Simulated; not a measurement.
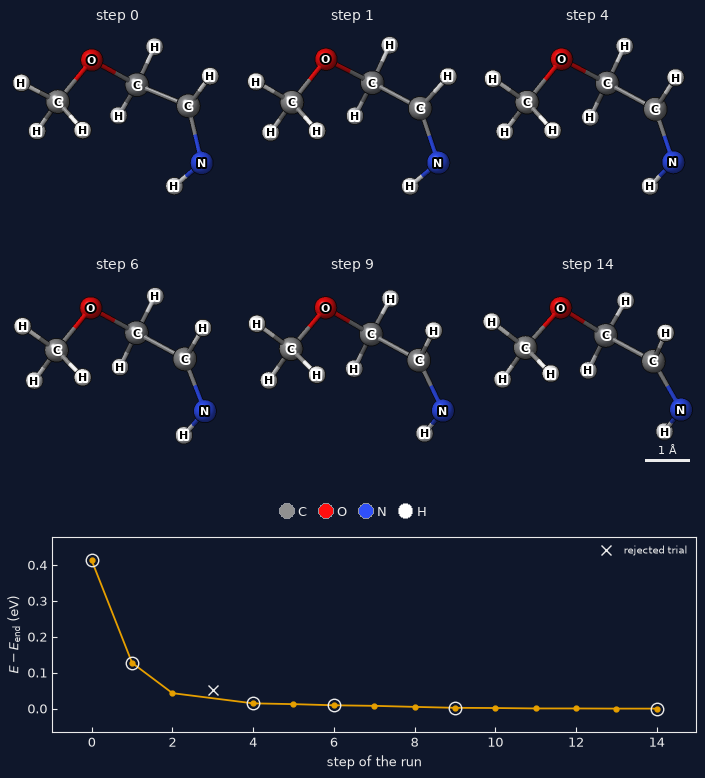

Frames of a relaxation of C₃H₇NO (coarse preliminary run), marked on the history of the run. Style: ball-and-stick. Shown at a tilt.

The start comes from a force field.

Theory: RKS PBE-D4/def2-SVP. Set-up: force threshold 0.03 eV/Å; at most 200 steps.

> What happens along the run?

The energy falls by 0.413 eV in 13 accepted moves (14 points after the start). Largest force component: 3.8 eV/Å at the start, 0.022 eV/Å at the end. The line search rejected the trial step at point 3 of the run, counted from 0. An H atom moves most after the best rigid fit: 0.58 Å. Largest moves by element: H 0.58 Å, N 0.27 Å, C 0.20 Å, O 0.10 Å. Some distances before and after: C–N 1.341 → 1.278 Å, C–O 1.368 → 1.413 Å, C–H 1.157 → 1.118 Å, C–H 1.079 → 1.115 Å. Among the angles between lasting bonds that change: C–C–H 116.2° → 109.4°, C–C–N 121.6° → 128.2°, C–C–H 119.1° → 113.7°. Among other motions, groups turn about C–C by about 25°. The run took 17 s on 4 threads of Arm Neoverse V1, on a shared host. From step 0 to 1: a C atom moves most (0.12 Å), energy −0.285 eV. From step 1 to 4: an H atom moves most (0.21 Å), energy −0.113 eV. From step 4 to 6: an H atom moves most (0.11 Å), energy −0.005 eV. From step 6 to 9: an H atom moves most (0.18 Å), energy −0.007 eV. From step 9 to 14: an H atom moves most (0.14 Å), energy −0.002 eV.
